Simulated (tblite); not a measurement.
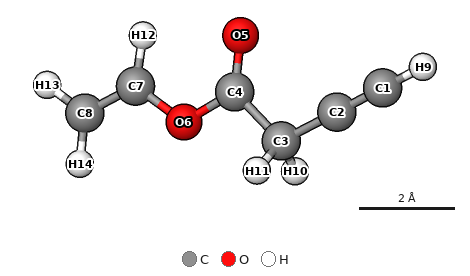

The input geometry (ball-and-stick view, seen at a tilt; atoms are numbered from 1 in the order of the input).

## Molecular dynamics, with input and output: C₆H₆O₂

C₆H₆O₂, computed with GFN2-xTB Langevin dynamics, gas phase (tblite 0.8.0).

Input
```
{"job": {"kind": "md", "xc": "GFN2-xTB", "basis": "xTB", "temperature": 400, "steps": 2000, "every": 50}, "charge": 0, "multiplicity": 1}
C     -3.730279     0.266999     0.658737
C     -2.653606    -0.210106     0.451914
C     -1.345633    -0.776935     0.205033
C     -0.265324     0.285583     0.134206
O     -0.411832     1.466363     0.268491
O      0.921548    -0.311500    -0.109677
C      2.044484     0.476686    -0.217766
C      3.226854    -0.055265    -0.460374
H     -4.676579     0.680881     0.839177
H     -1.081249    -1.478755     1.001697
H     -1.343113    -1.329198    -0.739424
H      1.864333     1.536530    -0.089480
H      4.098207     0.564923    -0.544881
H      3.351512    -1.116677    -0.579745
```

The first line tells a small driver script what to run in tblite; the rest is the geometry in Å.

Launch command:
```bash
OMP_NUM_THREADS=1 python <driver script> task.json out
```

What the program printed
```
t/fs     T/K      E/eV
    0.0   309.9   -651.43778
   25.0   321.9   -651.11206
   50.0   304.2   -650.98668
   75.0   409.7   -651.15362
  100.0   277.9   -650.98939
  125.0   208.5   -650.88316
  150.0   367.2   -651.11245
  175.0   350.3   -651.03541
  200.0   260.9   -650.98897
  225.0   322.5   -650.88125
  250.0   356.0   -650.94272
  275.0   355.5   -650.74223
  300.0   346.9   -650.78708
  325.0   378.5   -650.58701
  350.0   434.9   -650.56227
  375.0   563.8   -650.56501
  400.0   580.0   -650.67702
  425.0   562.3   -650.57346
  450.0   533.4   -650.29945
  475.0   539.0   -650.30037
  500.0   530.8   -650.62877
  525.0   333.6   -650.48781
  550.0   524.5   -650.92658
  575.0   433.5   -650.85727
  600.0   466.9   -650.88211
  625.0   415.7   -650.78026
  650.0   507.1   -650.88167
  675.0   347.9   -650.70706
  700.0   451.0   -650.89600
  725.0   367.7   -650.71104
  750.0   418.3   -650.86151
  775.0   316.9   -650.58258
  800.0   545.8   -650.77789
  825.0   449.3   -650.77131
  850.0   392.7   -650.71702
  875.0   463.9   -650.87151
  900.0   449.0   -650.79651
  925.0   311.9   -650.35112
  950.0   473.3   -650.60626
  975.0   379.9   -650.66528
 1000.0   493.0   -650.95404
```

Trajectory as extended XYZ (Å, eV, eV/Å), 7 of the 41 frames kept, from step=0 to step=40
```
14
Properties=species:S:1:pos:R:3:forces:R:3 step=0 time_fs=0.0 energy=-651.43778 temperature=309.9
C    -3.7303    0.2670    0.6587   -0.0011  -0.0034  -0.0013
C    -2.6536   -0.2101    0.4519    0.0005  -0.0035   0.0028
C    -1.3456   -0.7769    0.2050    0.0052  -0.0002   0.0003
C    -0.2653    0.2856    0.1342    0.0036   0.0008  -0.0012
O    -0.4118    1.4664    0.2685    0.0000   0.0026   0.0002
O     0.9215   -0.3115   -0.1097   -0.0032  -0.0009  -0.0018
C     2.0445    0.4767   -0.2178   -0.0049  -0.0019  -0.0008
C     3.2269   -0.0553   -0.4604    0.0024  -0.0004   0.0000
H    -4.6766    0.6809    0.8392   -0.0023   0.0043  -0.0004
H    -1.0812   -1.4788    1.0017   -0.0004  -0.0006   0.0017
H    -1.3431   -1.3292   -0.7394   -0.0041   0.0012  -0.0006
H     1.8643    1.5365   -0.0895    0.0008  -0.0004  -0.0001
H     4.0982    0.5649   -0.5449    0.0059   0.0075   0.0019
H     3.3515   -1.1167   -0.5797   -0.0024  -0.0051  -0.0007
14
Properties=species:S:1:pos:R:3:forces:R:3 step=7 time_fs=175.0 energy=-651.03541 temperature=350.3
C    -3.7361    0.3546   -0.0965   -1.1418   0.6565  -0.1594
C    -2.7188   -0.0667    0.3516    0.2454  -0.4104  -0.0424
C    -1.5115   -0.7067    0.7606    1.4168   0.0162   0.6279
C    -0.2746    0.2088    0.4960   -0.9581  -1.7748  -1.2768
O    -0.2871    1.3921    0.3784    0.3394   0.3662   0.4905
O     0.7510   -0.6280    0.1731    0.4804   0.7479   0.8384
C     2.0257   -0.0303    0.1073   -2.1443  -0.0079   0.1360
C     3.0830   -0.7678   -0.0489    1.9422   2.8154  -0.2718
H    -4.6540    0.8281   -0.3201    0.2609  -0.1529  -0.0947
H    -1.5286   -0.8131    1.8742   -0.0369  -0.3119  -0.6932
H    -1.3274   -1.6861    0.2383   -0.2540   0.8426   0.6372
H     1.8893    1.0242    0.2536    0.6378   0.4156  -0.2845
H     4.0546   -0.2680   -0.2053   -0.6411  -0.3998   0.3376
H     3.0680   -1.7753   -0.0550   -0.1465  -2.8028  -0.2449
14
Properties=species:S:1:pos:R:3:forces:R:3 step=13 time_fs=325.0 energy=-650.58701 temperature=378.5
C    -3.4197    0.0635   -0.4468   -1.8312   2.7492  -1.5972
C    -2.5136   -0.5055    0.0685    0.2690  -0.2912  -0.3281
C    -1.3240   -1.2318    0.4128   -3.2017  -0.3107   4.0468
C    -0.2616   -0.2664    0.5989    1.9801   0.0112  -1.4520
O    -0.2897    0.8499    1.0129    0.2144   0.0227   0.2334
O     0.8001   -0.9183    0.0458    1.4911   1.2576   0.3980
C     2.0632   -0.3258   -0.1344   -0.2714  -1.6635  -0.4107
C     3.0564   -1.1417   -0.4957   -0.6341   1.6985   0.4278
H    -4.0305    0.8790   -0.9378    0.8595  -1.9652   1.1881
H    -1.5051   -1.6292    1.4962    0.1609   0.2907  -1.1605
H    -1.2345   -2.0905   -0.1633    0.8448  -1.1337  -1.2893
H     2.1829    0.7302   -0.0825   -0.3957   0.5078   0.1583
H     3.9734   -0.6522   -0.7563    0.3183  -0.4635   0.0335
H     2.8944   -2.1822   -0.4876    0.1958  -0.7098  -0.2480
14
Properties=species:S:1:pos:R:3:forces:R:3 step=20 time_fs=500.0 energy=-650.62877 temperature=530.8
C    -3.0364    0.3279   -0.5552   -0.8091   0.5940  -0.3616
C    -2.1334   -0.2870   -0.1144    0.6916  -0.6730   0.4833
C    -1.2556   -1.0459    0.6794    0.6760  -1.3374   2.5971
C     0.0942   -0.3824    0.9016   -1.3811   0.2141  -0.5942
O     0.0784    0.7749    1.1752    1.5742   1.3111   0.6049
O     1.0929   -1.2072    0.6313    1.5247  -0.0378  -0.0309
C     2.4675   -0.8144    0.7219   -1.6914   1.1188  -0.1677
C     3.4311   -1.4726    0.0984   -1.1838   1.5092   1.6962
H    -3.8232    0.9088   -0.8300   -0.9992   0.8047  -0.7809
H    -1.7634   -1.1160    1.7473    0.8993  -0.1203  -1.7658
H    -0.9702   -2.0146    0.3207   -0.6249  -0.8605  -0.3452
H     2.5558    0.1900    1.1634    0.1287  -0.6805   0.1509
H     4.3887   -1.1393    0.3737    1.0223  -0.1019  -0.4903
H     3.1318   -2.3098   -0.4145    0.1727  -1.7404  -0.9958
14
Properties=species:S:1:pos:R:3:forces:R:3 step=27 time_fs=675.0 energy=-650.70706 temperature=347.9
C    -2.6994    0.2501   -0.7195    0.7228  -0.2590   0.2075
C    -1.9112   -0.1657    0.1048   -1.1203   0.1721  -0.7274
C    -1.1768   -0.7382    1.2560   -1.1414   0.8345  -0.0554
C     0.2454   -0.1653    1.1450   -2.6909  -0.6575  -0.2024
O     0.3852    0.9733    1.4154    1.1143   2.1929   0.8959
O     1.0938   -0.9464    0.5692    0.6221  -1.4537  -0.8219
C     2.4178   -0.5806    0.5205   -0.1698  -0.0193   2.9254
C     3.2215   -1.0982   -0.3505   -0.4513  -1.1122  -2.4950
H    -3.2907    0.6155   -1.5520    0.6773  -0.3589   0.9699
H    -1.6489   -0.1779    2.1481    0.6468  -1.3243  -0.9103
H    -1.3406   -1.8379    1.2023    0.4359   0.7850   0.4656
H     2.7357   -0.1960    1.5302   -0.0739   0.3626  -1.3286
H     4.2411   -0.8695   -0.4143    0.9663   0.0978   0.1718
H     2.7979   -1.6832   -1.2118    0.4620   0.7400   0.9048
14
Properties=species:S:1:pos:R:3:forces:R:3 step=33 time_fs=825.0 energy=-650.77131 temperature=449.3
C    -2.4180   -0.3169   -0.5529   -0.9984   0.9846  -3.3187
C    -1.7946   -0.5169    0.4329   -0.7241   0.4243  -0.5518
C    -1.0515   -0.7938    1.5695    2.4719  -0.9619   0.6941
C     0.3079   -0.1066    1.3034   -0.5789  -1.2648  -0.8598
O     0.4311    1.0449    1.5565    1.0133   0.7890   0.2276
O     1.2363   -0.9053    0.6277   -1.6167   0.8971   1.0664
C     2.5225   -0.5020    0.7294    2.0620  -1.5716  -1.7328
C     3.5308   -1.1782    0.1072   -0.6130   0.5211   1.4026
H    -2.7303   -0.0223   -1.5717    0.1398  -0.5914   1.7341
H    -1.4162   -0.4433    2.4992   -0.5867   0.6099   0.7902
H    -0.9245   -1.8558    1.6221    0.2390  -0.9018   0.1975
H     2.6942    0.3960    1.2714    0.1224   0.4117   0.5696
H     4.5605   -0.9870    0.4843   -0.9899   0.0175  -0.8941
H     3.3629   -2.0344   -0.5633    0.0592   0.6363   0.6750
14
Properties=species:S:1:pos:R:3:forces:R:3 step=40 time_fs=1000.0 energy=-650.95404 temperature=493.0
C    -2.5968    0.1427   -0.6627   -0.3182  -0.5808   1.3291
C    -2.0595   -0.4198    0.2750   -0.0498   1.1449  -0.8631
C    -1.1413   -0.9088    1.3110    0.2640  -1.6371  -0.3803
C     0.2225   -0.2751    1.2497    1.0617   2.1628  -0.9067
O     0.3745    0.9273    1.4252    0.1895  -1.8600  -0.0452
O     1.2678   -1.1027    0.8357   -1.6620   0.3465   0.9923
C     2.5227   -0.5636    0.7071   -0.7571  -0.0821   0.0097
C     3.6246   -1.1923    1.0413   -1.6887  -1.5058   0.7363
H    -3.3902    0.5713   -1.2588    0.9748  -0.4670   0.3212
H    -1.5343   -0.7945    2.3259   -0.1876   0.3493  -0.2120
H    -0.9778   -1.9966    1.1701   -0.2224   0.2308  -0.0751
H     2.5175    0.4224    0.2880    0.0711   0.4171  -0.1653
H     4.4820   -0.7025    0.8330    2.5765   1.1270  -0.4270
H     3.6859   -2.1655    1.5261   -0.2517   0.3544  -0.3137
```

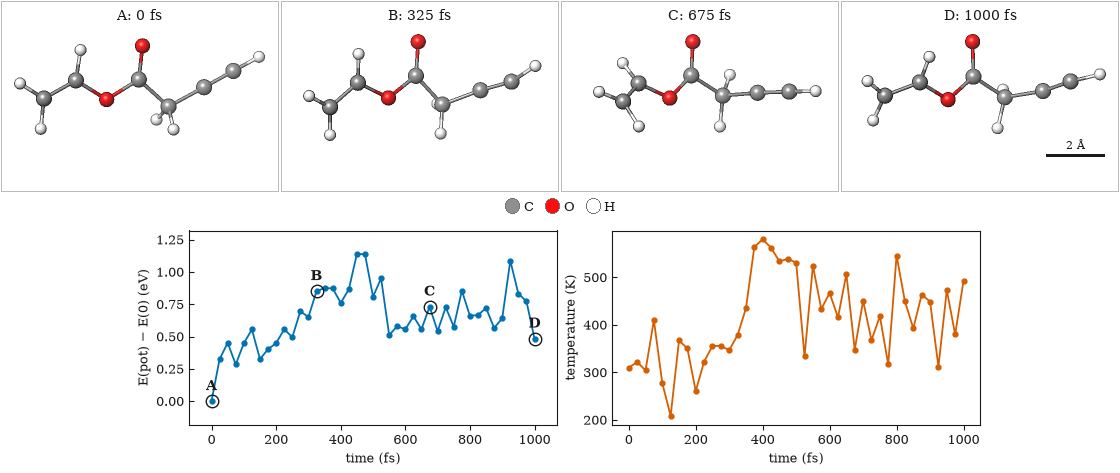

Frames of the molecular dynamics (ball-and-stick, seen at a tilt) above the curves, on which the letters mark them. The trajectory kept here has 41 frames over 1000 fs. The temperature starts at 310 K, ranges from 208 to 580 K and averages 432 K over the second half. The potential energy ends 0.484 eV above its first value. After an unweighted best fit of the last frame on the first, the root-mean-square displacement is 0.65 Å, and O5 has moved furthest (1.48 Å).

Results in brief

| quantity | value |
| --- | --- |
| outcome | finished |
| mean temperature over the second half | 432 K |
| trajectory | 41 frames kept, 1000 fs |
| hardware | 1 CPU thread, shared host |
| wall time | 17 s |
| peak memory | 0.18 GiB |

Hardware: one thread of Arm Neoverse N1. The machine was shared with other jobs.
